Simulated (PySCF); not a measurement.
## Atomic calculation for He

He, configuration 1s2, multiplicity 1. Computed at this level: unrestricted B3LYP, def2-SVP, non-relativistic, point nucleus (PySCF).

### The input
```python
from pyscf import gto, scf, dft, mp, cc
import basis_set_exchange as bse
mol = gto.M(atom="He 0 0 0", charge=0, spin=0, symmetry="D2h",
            basis=gto.basis.parse(bse.get_basis("def2-SVP", elements=["He"], fmt="nwchem", header=False)))
mf = dft.UKS(mol, xc="B3LYP")
mf.irrep_nelec = {'Ag': (1, 1)}
mf.kernel()
```

The script is an equivalent of what the driver set up; the driver started from orbitals of its own, so the log can be shorter than this script's would be, and it computed the properties (radii, ⟨L²⟩, response) afterwards. It also set what the script leaves out: ang = 14. It held the occupations shell by shell, which the script's counts by irreducible representation don't always enforce.

The run was one of a batch that the task file lists, launched with:
```bash
OMP_NUM_THREADS=1 python <driver script> TASK.json OUT
```

### Output (extracts)
```
damping factor = 0
level_shift factor = 0
DIIS = <class 'pyscf.scf.diis.CDIIS'>
diis_start_cycle = 1
diis_space = 10
diis_damp = 0
SCF conv_tol = 1e-09
SCF conv_tol_grad = None
number electrons alpha = 1  beta = 1
XC functionals = B3LYP
    P. J. Stephens, F. J. Devlin, C. F. Chabalowski, and M. J. Frisch.,  J. Phys. Chem. 98, 11623 (1994)
cycle= 1 E= -2.90705477490947  delta_E= -9.04e-13  |g|= 3.77e-07  |ddm|= 1.52e-06
converged SCF energy = -2.90705477490947  <S^2> = 4.4408921e-16  2S+1 = 1
```

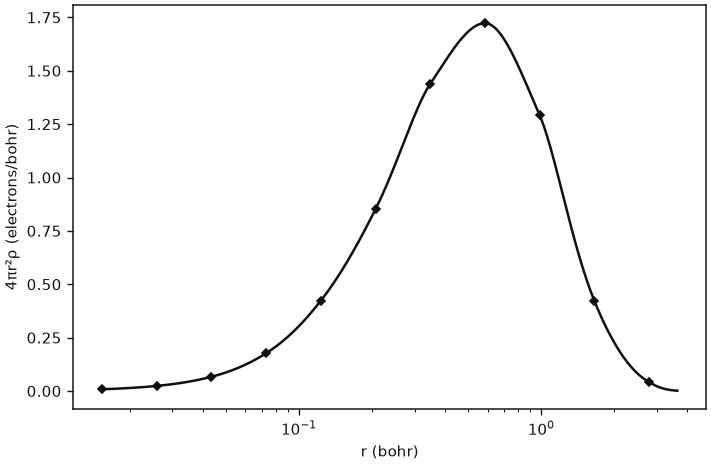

**Figure 1.** Spherically averaged radial density 4πr²ρ of the mean field; markers are the stored points, which are sparse, and the line is a monotone interpolation between them. The largest stored value is 1.72 electrons/bohr at r = 0.59 bohr. Root-mean-square radii of the shells: 1s 1.08 bohr.

### Outcome

- outcome: converged
- total energy: −2.907055 hartree
- kinetic energy: 2.855164 hartree
- SCF iterations: 1
- hardware: 1 CPU thread, shared host

### What is odd here

The input is odd on purpose: angular grid far too coarse. The program ran to the end. The state is spherical (⟨L²⟩ = 0), so a coarse angular grid should matter little or not at all here.
